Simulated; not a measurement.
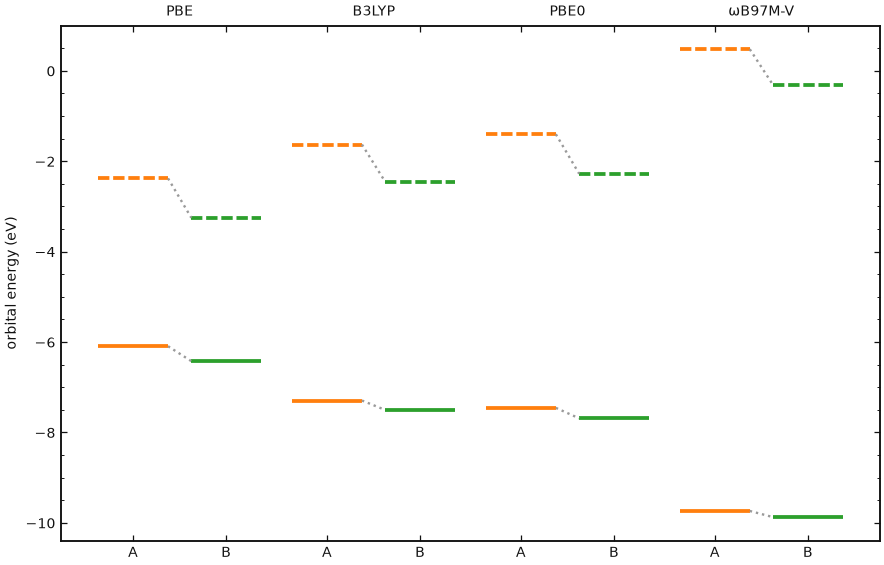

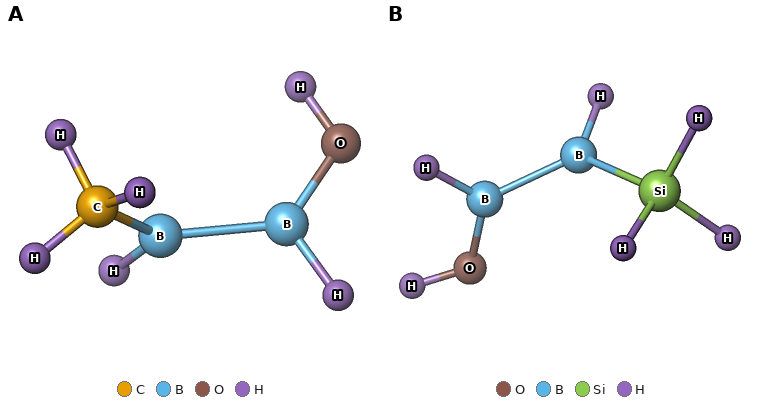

One change: A, CH₆B₂O (SMILES CBBO), becomes B, B₂SiH₆O (SMILES OBB[SiH3]). CH₃ on B is replaced by SiH₃. HOMO (solid) and LUMO (dashed) computed in def2-TZVPP at PBE0-D4/def2-TZVP geometries, both minima by their frequencies, gas phase. Empty levels above zero depend strongly on the basis.

Question: What does the change do to HOMO and LUMO?

Answer: PBE: the HOMO falls by 0.33 eV, the LUMO falls by 0.87 eV, and the separation goes from 3.71 to 3.17 eV. B3LYP: the HOMO falls by 0.21 eV, the LUMO falls by 0.83 eV, and the separation goes from 5.66 to 5.05 eV. PBE0: the HOMO falls by 0.23 eV, the LUMO falls by 0.88 eV, and the separation goes from 6.05 to 5.41 eV. ωB97M-V: the HOMO falls by 0.14 eV, the LUMO falls by 0.79 eV, and the separation goes from 10.22 to 9.56 eV.

Question: Do the functionals agree on the effect?

Answer: They agree on the direction for both levels; the HOMO shift lies between −0.33 and −0.14 eV and the LUMO shift between −0.88 and −0.79 eV, while the separations themselves differ by up to 6.5 eV between functionals.

Caveats: one conformer of each flexible molecule.
